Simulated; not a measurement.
# ZnGeO3: a trial structure relaxed

Where does this trial cell of ZnGeO3 go when cell and atoms are let free?

Method: DFT PBE, scalar-relativistic, plane waves, PAW.

## Step 1: The starting structure

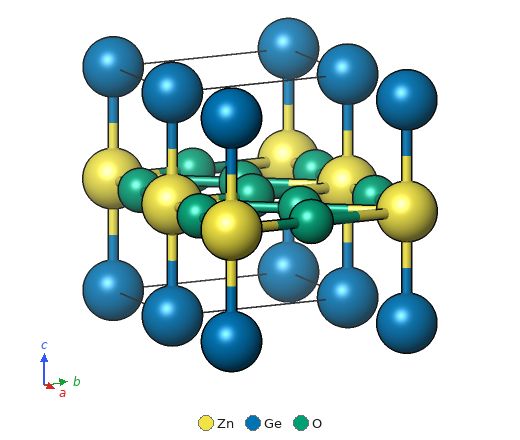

The starting structure, seen slightly off an axis (zinc yellow, germanium blue, oxygen teal). 2×1×1 cells are drawn. Atoms on the faces are drawn again on the opposite ones.

Coordinates:

```xyz
5
Lattice="4.1942 0.0000 0.0000 -2.0971 3.6323 0.0000 0.0000 0.0000 3.8630" Properties=species:S:1:pos:R:3 pbc="T T T"
Zn    0.0000    0.0000    1.9315
Ge    0.0000    0.0000    0.0000
O     1.9065    0.0000    1.9315
O    -0.9532    1.6511    1.9315
O     1.1438    1.9812    1.9315
```

The cell is invented: random cell by space group and Wyckoff sites (P-62m, No. 189). The dimensions are guesses.

## Step 2: The guess as it stands, on a coarse mesh

input.yaml reads:

```yaml
crystal:
  lattice:
    - [4.1941644, 0.0, 0.0]
    - [-2.0970822, 3.63225292, 0.0]
    - [0.0, 0.0, 3.86297141]
  atoms:
    - { symbol: Zn, position: [0.0, 0.0, 0.5] }
    - { symbol: Ge, position: [0.0, 0.0, 0.0] }
    - { symbol: O, position: [0.45455967, 0.0, 0.5] }
    - { symbol: O, position: [0.0, 0.45455967, 0.5] }
    - { symbol: O, position: [0.54544033, 0.54544033, 0.5] }
basis:
  ecutwfc: 420
kpoints:
  mp_grid: { grid: [6, 6, 4] }
hamiltonian:
  xc: pbe
scf:
  occupations: { method: gaussian, width: 0.1 }
  lower_state_search: "off"
output:
  forces: true
  stress: true
  eigenvalues: true
```

Command:

```console
> dft run input.yaml --threads 1 --pin off --max-ram 2560MiB --backend cpu --events-out ev --progress --plain --runs-dir out
```

Log, cut to the lines that bear on the results:

```text
Warning: RAYON_NUM_THREADS=1 ignored (pool sized by the plan → 1); use --threads N
[...]
Pseudopotentials: kind: paw
Pseudopotential: Zn, paw, valence charge 12, recommended cutoff 420 eV (normal), Zn.paw
Pseudopotential: Ge, paw, valence charge 14, recommended cutoff 420 eV (normal), Ge.paw
Pseudopotential: O, paw, valence charge 6, recommended cutoff 420 eV (normal), O.paw
Functional definition: PBE
[...]
Crystal: 5 atoms, lattice volume = 58.850 Å³
Basis set: ecut = 420 eV, 1147 PW (Γ), exchange–correlation on 60×60×54 points (8 copies of the dense FFT grid, shifted against one another)
Bands: 27, of which v1, the nominal top of the filled ones, is band 22 counted from 1 (21 counted from 0)
Symmetry: 12 space group operations
[...]
SCF converged after 7 iterations
Free energy (F): -9301.710947 eV
[...]
E sigma→0 (E₀):  -9301.703098 eV
Entropy (-TS):   -0.015699 eV (-3.140 meV/atom)
Fermi energy:    8.583099 eV
[...]
--- Forces (eV/Å), atoms counted from 1 ---
  atom   1  Zn     0.00000000     0.00000000     0.00000000
  atom   2  Ge     0.00000000     0.00000000     0.00000000
  atom   3  O     -0.06731484    -0.00000000     0.00000000
  atom   4  O      0.03365742    -0.05829637     0.00000000
  atom   5  O      0.03365742     0.05829637     0.00000000
[...]
--- Stress (GPa, compression-positive) ---
       22.355809       0.000000       0.000000
        0.000000      22.355809       0.000000
        0.000000       0.000000      89.575925
  P = ⅓ Tr σ = 44.7625 GPa (447.625 kbar)
--- Band table (eV; the first three rows and the last of 21) ---
[... band rows left out ...]
[...]
```

It took 4 s on 1 thread of Arm Neoverse V2, shared host; peak memory 0.34 GiB.

Read-out: pressure 44.8 GPa, largest force 0.07 eV/Å, gap on this mesh none (metal). A guess like this is first relaxed loosely on the coarse mesh.

## Step 3: Coarse relaxation

input.yaml: that of step 2 with these lines changed.

```diff
@@ -24 +24,6 @@
   eigenvalues: true
+relax:
+  adjacent_minimum: "off"
+  f_tol: 0.04
+  max_steps: 70
+  cell: { stress_tol: 0.4 }
```

Command:

```console
> dft run input.yaml --threads 1 --pin off --max-ram 2560MiB --backend cpu --events-out ev --progress --plain --runs-dir out
```

Log:

```text
Warning: RAYON_NUM_THREADS=1 ignored (pool sized by the plan → 1); use --threads N
Engine: dft, aarch64-unknown-linux-gnu
[... 5 set-up lines as earlier in the session ...]
  parameter kappa = 0.804
  parameter beta = 0.06672455060314922
  exchange = pbe_x(kappa = kappa, mu = beta*pi^2/3)
  correlation = pbe_c(beta = beta)
Crystal: 5 atoms, lattice volume = 58.850 Å³
Basis set: ecut = 420 eV, 1147 PW (Γ), exchange–correlation on 60×60×54 points (8 copies of the dense FFT grid, shifted against one another)
Bands: 27, of which v1, the nominal top of the filled ones, is band 22 counted from 1 (21 counted from 0)
[... 1 set-up line as earlier in the session ...]
Space group: P-62m (ITA 189), of the structure as read, at distance tolerance 3.9e-5 Å
k-points: 21 of 144 (time reversal used)
Non-local potential: Zn, projectors of the file, l = 0: 2, l = 1: 2, l = 2: 3, l = 3: 1
Non-local potential: Ge, projectors of the file, l = 0: 2, l = 1: 2, l = 2: 3, l = 3: 1
Non-local potential: O, projectors of the file, l = 0: 2, l = 1: 2, l = 2: 1
PAW form: soft (Blöchl's): semilocal exchange-correlation on the pseudo side does not see the compensation charge
PAW one-centre angular grid: Zn, 590 points (default); XC on 64 Gauss nodes
PAW one-centre angular grid: Ge, 590 points (default); XC on 64 Gauss nodes
PAW one-centre angular grid: O, 110 points (default); XC on 64 Gauss nodes
Initial density: superposition of atomic densities (neutral atoms: chi_scale 0, normalization atom), corrected by the library's trained network
Initial wavefunctions: pseudopotential atomic-orbital guess
Functional: x = pbe(κ = 0.804, μ = 0.2195149727645171), c = pbe(β = 0.06672455060314922)
SCF iter   1: F=—  HF=-9301.730179 eV  |F-HF|=—  |Δ(HF+E_count)|=         —  Δρ=1.31e-2  dr2=8.16e-2  ethr=1.77e-3  ⟨swp⟩=5.5  Hψ=2460  notcnv=0
preconditioner: auto → LDOS  [metal: Δε(μ)=0.033 eV  Ē_g=14.635 eV  σ=0.100 eV  W_gap=0.18  n_scr=20 (ndim 8)  ℏωp=32.1 eV  f_vac=0.092  D(μ)=3.16/eV (n_scr^D=26)  β→1.0]
SCF iter   2: F=—  HF=-9301.710375 eV  |F-HF|=—  |Δ(HF+E_count)|=   1.98e-2  Δρ=4.87e-3  dr2=4.91e-3  ethr=1.86e-4  ⟨swp⟩=2.2  Hψ=1092  notcnv=0  defer=10
SCF iter   3: F=—  HF=-9301.713610 eV  |F-HF|=—  |Δ(HF+E_count)|=   3.24e-3  Δρ=3.99e-3  dr2=6.03e-3  ethr=1.12e-5  ⟨swp⟩=2.0  Hψ=1101  notcnv=0  defer=10
SCF iter   4: F=—  HF=-9301.710899 eV  |F-HF|=—  |Δ(HF+E_count)|=   2.71e-3  Δρ=7.10e-4  dr2=1.38e-4  ethr=1.12e-5  ⟨swp⟩=2.0  Hψ=905  notcnv=0  defer=10
SCF iter   5: F=—  HF=-9301.710914 eV  |F-HF|=—  |Δ(HF+E_count)|=   1.53e-5  Δρ=1.58e-4  dr2=1.39e-5  ethr=3.13e-7  ⟨swp⟩=2.0  Hψ=1053  notcnv=0  defer=10
SCF iter   6: F=—  HF=-9301.710948 eV  |F-HF|=—  |Δ(HF+E_count)|=   3.32e-5  Δρ=6.85e-5  dr2=9.31e-7  ethr=3.16e-8  ⟨swp⟩=2.0  Hψ=988  notcnv=0  defer=10
SCF iter   7: F=-9301.710947 eV  HF=-9301.710947 eV  |F-HF|=4.06e-9  |Δ(HF+E_count)|=   3.38e-7  Δρ=1.51e-5  dr2=9.49e-8  ethr=2.27e-10  ⟨swp⟩=7.5  Hψ=2683  notcnv=0
SCF 1 converged in 7 iterations: F = -9301.710947 eV  dr2 = 9.49e-8
relax step   1: F+E_penalty+E_count = -9301.71094721 eV  Δ(F+E_penalty+E_count) = +0.000e0 eV  max|allowed force component| = 6.732e-2 eV/Å  Δτ_max = 0.0000 Å  P = +44.763 GPa  Ω = 58.850 Å³  (7 SCF iters, dr2 threshold 1.00e-7 eV, accepted)
Crystal: 5 atoms, lattice volume = 63.138 Å³
Basis set: ecut = 420 eV, 1207 PW (Γ), exchange–correlation on 60×60×54 points (8 copies of the dense FFT grid, shifted against one another)
Initial density: handed on by an earlier stage of this run
Initial wavefunctions: those handed on with the density
iter 1 solved again at ethr=2.40e-4 eV; its pass at ethr=3.10e-3 eV (dr2=1.06e-1 eV) is discarded
SCF iter   1: F=—  HF=-9303.152988 eV  |F-HF|=—  |Δ(HF+E_count)|=         —  Δρ=9.58e-3  dr2=1.06e-1  ethr=2.40e-4  ⟨swp⟩=1.2  Hψ=2926  notcnv=0
preconditioner: auto → LDOS  [metal: Δε(μ)=0.013 eV  Ē_g=14.232 eV  σ=0.100 eV  W_gap=0.07  n_scr=20 (ndim 8)  ℏωp=31.0 eV  f_vac=0.115  D(μ)=3.18/eV (n_scr^D=26)  β→1.0]
SCF iter   2: F=—  HF=-9303.134859 eV  |F-HF|=—  |Δ(HF+E_count)|=   1.81e-2  Δρ=2.69e-3  dr2=1.97e-3  ethr=2.40e-4  ⟨swp⟩=2.0  Hψ=657  notcnv=0
SCF iter   3: F=—  HF=-9303.136213 eV  |F-HF|=—  |Δ(HF+E_count)|=   1.35e-3  Δρ=1.81e-3  dr2=1.23e-3  ethr=4.47e-6  ⟨swp⟩=2.0  Hψ=1037  notcnv=0
SCF iter   4: F=—  HF=-9303.135667 eV  |F-HF|=—  |Δ(HF+E_count)|=   5.46e-4  Δρ=5.85e-4  dr2=1.88e-4  ethr=2.79e-6  ⟨swp⟩=2.0  Hψ=1024  notcnv=0
SCF iter   5: F=—  HF=-9303.135490 eV  |F-HF|=—  |Δ(HF+E_count)|=   1.77e-4  Δρ=1.83e-4  dr2=1.68e-5  ethr=4.26e-7  ⟨swp⟩=2.0  Hψ=1087  notcnv=0
SCF iter   6: F=—  HF=-9303.135490 eV  |F-HF|=—  |Δ(HF+E_count)|=   1.32e-9  Δρ=5.38e-5  dr2=3.14e-6  ethr=3.81e-8  ⟨swp⟩=2.2  Hψ=981  notcnv=0
SCF iter   7: F=-9303.135491 eV  HF=-9303.135491 eV  |F-HF|=1.91e-8  |Δ(HF+E_count)|=   5.28e-7  Δρ=1.81e-5  dr2=1.69e-7  ethr=1.14e-9  ⟨swp⟩=4.8  Hψ=2738  notcnv=0
SCF 2 converged in 7 iterations: F = -9303.135491 eV  dr2 = 1.69e-7
relax step   2: F+E_penalty+E_count = -9303.13549083 eV  Δ(F+E_penalty+E_count) = -1.425e0 eV  max|allowed force component| = 1.529e-1 eV/Å  Δτ_max = 0.0078 Å  P = +27.613 GPa  Ω = 63.138 Å³  energy of the carried Pulay correction = -1.803e-2 eV  (7 SCF iters, dr2 threshold 5.00e-7 eV, accepted)
Crystal: 5 atoms, lattice volume = 67.968 Å³
Basis set: ecut = 420 eV, 1305 PW (Γ), exchange–correlation on 60×60×54 points (8 copies of the dense FFT grid, shifted against one another)
iter 1 solved again at ethr=3.84e-4 eV; its pass at ethr=3.10e-3 eV (dr2=1.69e-1 eV) is discarded
SCF iter   1: F=—  HF=-9304.031316 eV  |F-HF|=—  |Δ(HF+E_count)|=         —  Δρ=1.18e-2  dr2=1.69e-1  ethr=3.84e-4  ⟨swp⟩=1.1  Hψ=3031  notcnv=0
preconditioner: auto → LDOS  [metal: Δε(μ)=0.003 eV  Ē_g=13.832 eV  σ=0.100 eV  W_gap=0.01  n_scr=20 (ndim 8)  ℏωp=29.9 eV  f_vac=0.129  D(μ)=3.01/eV (n_scr^D=20)  β→1.0]
SCF iter   2: F=—  HF=-9304.002747 eV  |F-HF|=—  |Δ(HF+E_count)|=   2.86e-2  Δρ=3.82e-3  dr2=5.62e-3  ethr=3.84e-4  ⟨swp⟩=2.1  Hψ=821  notcnv=0
SCF iter   3: F=—  HF=-9304.005640 eV  |F-HF|=—  |Δ(HF+E_count)|=   2.89e-3  Δρ=3.12e-3  dr2=3.57e-3  ethr=1.28e-5  ⟨swp⟩=2.3  Hψ=1167  notcnv=0  defer=6
SCF iter   4: F=—  HF=-9304.003912 eV  |F-HF|=—  |Δ(HF+E_count)|=   1.73e-3  Δρ=4.35e-4  dr2=1.45e-4  ethr=8.12e-6  ⟨swp⟩=2.2  Hψ=995  notcnv=0  defer=6
SCF iter   5: F=—  HF=-9304.003536 eV  |F-HF|=—  |Δ(HF+E_count)|=   3.75e-4  Δρ=1.79e-4  dr2=1.88e-5  ethr=3.30e-7  ⟨swp⟩=2.0  Hψ=1008  notcnv=0  defer=6
SCF iter   6: F=—  HF=-9304.003544 eV  |F-HF|=—  |Δ(HF+E_count)|=   7.19e-6  Δρ=5.60e-5  dr2=3.04e-6  ethr=4.28e-8  ⟨swp⟩=2.0  Hψ=993  notcnv=0  defer=6
SCF iter   7: F=-9304.003545 eV  HF=-9304.003545 eV  |F-HF|=1.94e-7  |Δ(HF+E_count)|=   1.20e-6  Δρ=1.72e-5  dr2=1.58e-7  ethr=1.14e-9  ⟨swp⟩=7.6  Hψ=2980  notcnv=0
SCF 3 converged in 7 iterations: F = -9304.003545 eV  dr2 = 1.58e-7
relax step   3: F+E_penalty+E_count = -9304.00354508 eV  Δ(F+E_penalty+E_count) = -8.681e-1 eV  max|allowed force component| = 2.760e-1 eV/Å  Δτ_max = 0.0131 Å  P = +14.059 GPa  Ω = 67.968 Å³  energy of the carried Pulay correction = -3.689e-2 eV  (7 SCF iters, dr2 threshold 5.00e-7 eV, accepted)
[... from here on, the SCF cycles and remarks between the steps are left out ...]
relax step   4: F+E_penalty+E_count = -9304.41312431 eV  Δ(F+E_penalty+E_count) = -4.096e-1 eV  max|allowed force component| = 3.433e-1 eV/Å  Δτ_max = 0.0223 Å  P = +3.893 GPa  Ω = 72.946 Å³  energy of the carried Pulay correction = -5.489e-2 eV  (7 SCF iters, dr2 threshold 5.00e-7 eV, accepted)
relax step   5: F+E_penalty+E_count = -9304.40936201 eV  Δ(F+E_penalty+E_count) = +3.762e-3 eV  max|allowed force component| = 7.279e-1 eV/Å  Δτ_max = 0.0978 Å  P = +2.171 GPa  Ω = 75.876 Å³  energy of the carried Pulay correction = -6.488e-2 eV  (7 SCF iters, dr2 threshold 5.00e-7 eV, accepted)
relax step   6: F+E_penalty+E_count = -9304.49543099 eV  Δ(F+E_penalty+E_count) = -8.607e-2 eV  max|allowed force component| = 6.862e-2 eV/Å  Δτ_max = 0.0508 Å  P = -0.157 GPa  Ω = 76.004 Å³  energy of the carried Pulay correction = -6.530e-2 eV  (6 SCF iters, dr2 threshold 5.00e-7 eV, accepted)
relax step   7: F+E_penalty+E_count = -9304.49605962 eV  Δ(F+E_penalty+E_count) = -6.286e-4 eV  max|allowed force component| = 6.961e-3 eV/Å  Δτ_max = 0.0071 Å  P = +0.036 GPa  Ω = 76.059 Å³  energy of the carried Pulay correction = -6.549e-2 eV  (5 SCF iters, dr2 threshold 2.94e-7 eV, accepted)
relax step   8: F+E_penalty+E_count = -9304.86238075 eV  Δ(F+E_penalty+E_count) = -3.663e-1 eV  max|allowed force component| = 2.772e-3 eV/Å  Δτ_max = 0.0000 Å  P = +5.544 GPa  Ω = 76.059 Å³  stress off target by 1.01e1 GPa  SCF on the basis re-selected at this cell (its energy is not comparable with the rows above)  (8 SCF iters)
relax step   9: F+E_penalty+E_count = -9304.97797721 eV  Δ(F+E_penalty+E_count) = -1.156e-1 eV  max|allowed force component| = 5.229e-2 eV/Å  Δτ_max = 0.0111 Å  P = +1.182 GPa  Ω = 80.636 Å³  energy of the carried Pulay correction = -1.977e-2 eV  (7 SCF iters, dr2 threshold 5.00e-7 eV, accepted)
relax step  10: F+E_penalty+E_count = -9304.97288567 eV  Δ(F+E_penalty+E_count) = +5.092e-3 eV  max|allowed force component| = 1.453e-2 eV/Å  Δτ_max = 0.0134 Å  P = -0.269 GPa  Ω = 82.958 Å³  energy of the carried Pulay correction = -3.340e-2 eV  (6 SCF iters, dr2 threshold 5.00e-7 eV, accepted)
relax step  11: F+E_penalty+E_count = -9304.97676303 eV  Δ(F+E_penalty+E_count) = -3.877e-3 eV  max|allowed force component| = 3.155e-3 eV/Å  Δτ_max = 0.0028 Å  P = +0.055 GPa  Ω = 82.618 Å³  energy of the carried Pulay correction = -3.112e-2 eV  (5 SCF iters, dr2 threshold 5.00e-7 eV, accepted)
relax step  12: F+E_penalty+E_count = -9305.01397818 eV  Δ(F+E_penalty+E_count) = -3.722e-2 eV  max|allowed force component| = 8.415e-4 eV/Å  Δτ_max = 0.0000 Å  P = +0.223 GPa  Ω = 82.618 Å³  stress off target by 4.47e-1 GPa  SCF on the basis re-selected at this cell (its energy is not comparable with the rows above)  (7 SCF iters)
relax step  13: F+E_penalty+E_count = -9305.01319760 eV  Δ(F+E_penalty+E_count) = +7.806e-4 eV  max|allowed force component| = 7.247e-5 eV/Å  Δτ_max = 0.0010 Å  P = -0.008 GPa  Ω = 82.976 Å³  energy of the carried Pulay correction = -1.185e-3 eV  (5 SCF iters, dr2 threshold 5.00e-7 eV, accepted)
iter 1 solved again at ethr=1.58e-7 eV; its pass at ethr=3.10e-3 eV (dr2=6.95e-5 eV) is discarded
SCF iter   1: F=—  HF=-9305.013886 eV  |F-HF|=—  |Δ(HF+E_count)|=         —  Δρ=1.68e-4  dr2=1.40e-6  ethr=1.58e-7  ⟨swp⟩=2.5  Hψ=3716  notcnv=0
preconditioner: auto → LDOS  [metal: Δε(μ)=0.088 eV  Ē_g=13.082 eV  σ=0.100 eV  W_gap=0.40  n_scr=20 (ndim 8)  ℏωp=27.0 eV  f_vac=0.165  D(μ)=2.12/eV (n_scr^D=20)  β→1.0]
SCF iter   2: F=—  HF=-9305.014580 eV  |F-HF|=—  |Δ(HF+E_count)|=   6.93e-4  Δρ=4.29e-5  dr2=2.26e-6  ethr=3.17e-9  ⟨swp⟩=2.1  Hψ=934  notcnv=0
SCF iter   3: F=—  HF=-9305.014580 eV  |F-HF|=—  |Δ(HF+E_count)|=   1.88e-7  Δρ=8.88e-6  dr2=4.85e-8  ethr=3.17e-9  ⟨swp⟩=2.0  Hψ=662  notcnv=0
SCF iter   4: F=—  HF=-9305.014580 eV  |F-HF|=—  |Δ(HF+E_count)|=   3.05e-8  Δρ=5.47e-6  dr2=3.88e-8  ethr=1.10e-10  ⟨swp⟩=2.0  Hψ=849  notcnv=0
SCF iter   5: F=-9305.014580 eV  HF=-9305.014580 eV  |F-HF|=2.33e-9  |Δ(HF+E_count)|=  4.37e-11  Δρ=1.81e-6  dr2=1.80e-9  ethr=7.27e-12  ⟨swp⟩=3.0  Hψ=2236  notcnv=0
SCF 14 converged in 5 iterations: F = -9305.014580 eV  dr2 = 1.80e-9
relax step  14: F+E_penalty+E_count = -9305.01457960 eV  Δ(F+E_penalty+E_count) = -1.382e-3 eV  max|allowed force component| = 3.746e-5 eV/Å  Δτ_max = 0.0000 Å  P = -0.003 GPa  Ω = 82.976 Å³  stress off target by 3.82e-2 GPa  SCF on the basis re-selected at this cell (its energy is not comparable with the rows above)  (5 SCF iters)
basis re-selected at this cell: Δ(F+E_penalty+E_count) = -1.382e-3 eV, ΔP = +0.005 GPa vs the last step (what re-selecting the basis moved, of the pressure what is left beyond the Pulay correction that the steps carried, after the strain that the cell walked since its last selection, with what the two solves' SCF thresholds leave and, on support functions, any second-order correction that the steps lacked; it is no measure of the basis error at this ecutwfc). This SCF's stress stands 3.82e-2 GPa from its target on what of the cell is left free (relax.cell.stress_tol is 4.00e-1 GPa) and its largest allowed force component is 3.75e-5 eV/Å (relax.f_tol is 4.00e-2 eV/Å): within both
SCF converged after 5 iterations
Free energy (F): -9305.014580 eV
Harris-Foulkes:  -9305.014580 eV  (|F-HF|=2.33e-9)
Internal energy: -9305.004006 eV  (E = F + TS)
E sigma→0 (E₀):  -9305.009293 eV
Entropy (-TS):   -0.010573 eV (-2.115 meV/atom)
Fermi energy:    4.387196 eV
--- Per-component energies (eV) ---
  E_band       = -295.103953
  E_kinetic    = 745.484065
  E_local      = -6028.309084  (includes V_loc(G=0)·N_el)
  E_nonlocal   = 1170.085954
  E_hartree    = 2500.515395
  E_xc         = -427.379169
  E_vxc        = -389.543456  (∫ρ·V_xc dr)
  E_paw        = -4307.699407  (= ΣΔE_a)
  E_vpaw       = -793.861358  (= ΣTr[D̂ρ^β])
  E_aug_tail   = 0.006893  (compensation charges beyond the density's cutoff)
  E_ewald      = -2957.708654
  E_smearing   = -0.010573  (= −TS)
  E_closure    = 0.000000  (closes the sum)
  Σ components = -9305.014580   (vs F -9305.014580, Δ=0.00e0)
--- Forces (eV/Å), atoms counted from 1 ---
  atom   1  Zn     0.00000000    -0.00000000     0.00000000
  atom   2  Ge     0.00000000     0.00000000     0.00000000
  atom   3  O      0.00003746     0.00000000    -0.00000000
  atom   4  O     -0.00001873     0.00003244     0.00000000
  atom   5  O     -0.00001873    -0.00003244     0.00000000
  max |Σ_I F_I| component: 1.70e-16 eV/Å
--- Stress (GPa, compression-positive) ---
       -0.023930      -0.000000       0.000000
       -0.000000      -0.023930      -0.000000
        0.000000      -0.000000       0.038243
  P = ⅓ Tr σ = -0.0032 GPa (-0.032 kbar)
--- Band table (eV; the first three rows and the last of 21) ---
  k-point 0: bands = ["-21.7910", "-21.7910", "-21.7441", "-21.7263", "-21.7263", "-14.2374", "-11.9641", "-11.9641", "-4.9859", "-2.1935", "-2.1935", "-1.6892", "-1.6892", "-1.6474", "-0.1332", "-0.0704", "-0.0103", "-0.0103", "2.4396", "3.2610", "3.2610", "4.8882", "5.3295", "5.3295", "5.9213", "5.9213", "9.3767"]
  k-point 1: bands = ["-21.7910", "-21.7910", "-21.7415", "-21.7262", "-21.7262", "-14.2276", "-11.9623", "-11.9623", "-4.8616", "-2.2820", "-2.2186", "-2.2186", "-1.6889", "-1.6889", "-0.1277", "0.0394", "0.0394", "0.4211", "2.1950", "3.1840", "3.1840", "5.0082", "5.3435", "5.3435", "5.8957", "5.8957", "9.8194"]
  k-point 2: bands = ["-21.7909", "-21.7909", "-21.7388", "-21.7261", "-21.7261", "-14.2178", "-11.9606", "-11.9606", "-4.6974", "-2.8003", "-2.2429", "-2.2429", "-1.6887", "-1.6887", "-0.1225", "0.0889", "0.0889", "0.8700", "1.8009", "3.1106", "3.1106", "5.2069", "5.3567", "5.3567", "5.8637", "5.8637", "10.3479"]
  k-point 20: bands = ["-21.7904", "-21.7904", "-21.7383", "-21.7264", "-21.7264", "-13.0715", "-13.0715", "-12.2260", "-4.2064", "-2.7978", "-2.3978", "-2.3978", "-2.3576", "-2.3576", "-1.2574", "1.5883", "1.5883", "1.7821", "1.7821", "3.2106", "3.6826", "3.6826", "4.4197", "5.4463", "5.4463", "5.8368", "12.6834"]
--- Relaxed structure (11 steps of the walk, 11 accepted, 3 SCFs on fresh bases) ---
  F+E_penalty+E_count = -9305.01457960 eV   max|allowed force component| = 3.746e-5 eV/Å   (the final SCF, on the basis selected at the relaxed cell)
  cell:  # Å, volume = 82.9757 Å³
    - [4.460118083432588, 0.0, 0.0]
    - [-2.230059041716294, 3.862575564130984, 0.0]
    - [0.0, 0.0, 4.816454653358697]
  atoms:
    - { symbol: Zn, position: [-1.5769803729389891e-18, -3.10432749184178e-19, 0.5000000000000001] }
    - { symbol: Ge, position: [-1.5769803729389897e-18, -3.1043274918417776e-19, 0.0] }
    - { symbol: O, position: [0.424618976069504, -3.1043274918417805e-19, 0.5000000000000001] }
    - { symbol: O, position: [2.7755575615628914e-17, 0.42461897606950405, 0.5000000000000001] }
    - { symbol: O, position: [0.5753810239304962, 0.5753810239304964, 0.5000000000000001] }
```

It took 69 s on 1 thread of Arm Neoverse V2, shared host; peak memory 0.36 GiB.

Relaxation path:

| step | E - E(step 1) (eV/cell) | largest force component (eV/Å) | pressure (GPa) | volume (Å³) |
| --- | --- | --- | --- | --- |
| 1 | 0.0000 | 0.0673 | 44.76 | 58.85 |
| 2 | -1.4245 | 0.1529 | 27.61 | 63.14 |
| 3 | -2.2926 | 0.2760 | 14.06 | 67.97 |
| 4 | -2.7022 | 0.3433 | 3.89 | 72.95 |
| 5 | -2.6984 | 0.7279 | 2.17 | 75.88 |
| 6 | -2.7845 | 0.0686 | -0.16 | 76.00 |
| 7 | -2.7851 | 0.0070 | 0.04 | 76.06 |
| 8 | -3.1514 | 0.0028 | 5.54 | 76.06 |
| 9 | -3.2670 | 0.0523 | 1.18 | 80.64 |
| 10 | -3.2619 | 0.0145 | -0.27 | 82.96 |
| 11 | -3.2658 | 0.0032 | 0.06 | 82.62 |
| 12 | -3.3030 | 0.0008 | 0.22 | 82.62 |
| 13 | -3.3023 | 0.0001 | -0.01 | 82.98 |
| 14 | -3.3036 | 0.0000 | 0.00 | 82.98 |

Step 1 is the start. Steps 8, 12, 14 each repeat the geometry before them on a plane-wave basis chosen anew, so the energy can jump there without any move. The walk judges its steps with a correction for the finite basis (Pulay term) that this column leaves out, so accepted steps can climb here and lower ones be refused.

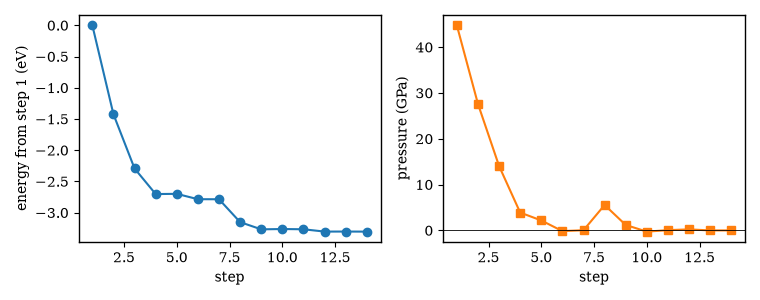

Energy and pressure along the relaxation.

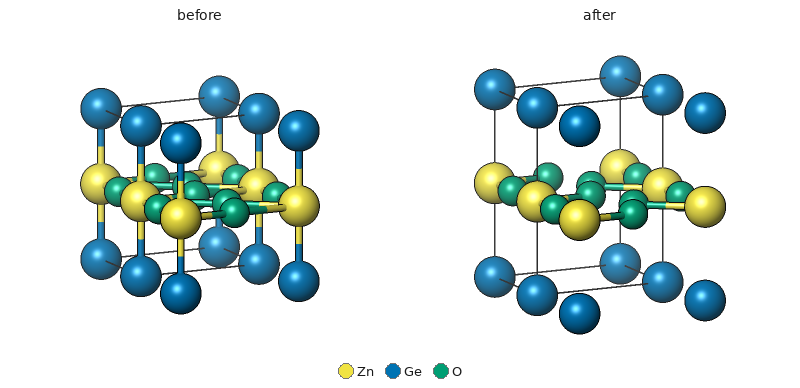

The structure before (left) and after (right) the relaxation, drawn at the same scale.

|  | before | after | change |
| --- | --- | --- | --- |
| a (Å) | 4.194 | 4.460 | +6.3 % |
| b (Å) | 4.194 | 4.460 | +6.3 % |
| c (Å) | 3.863 | 4.816 | +24.7 % |
| volume (Å³/atom) | 11.77 | 16.60 | +41.0 % |
| shortest distance (Å) | 1.906 | 1.894 | -0.7 % |
| space group (0.01 Å) | P-62m | P-62m | same |

Forces and stress were held to the start's 12 operations: a distortion of lower symmetry was not tested.

(Continued in part 2 of 2.)
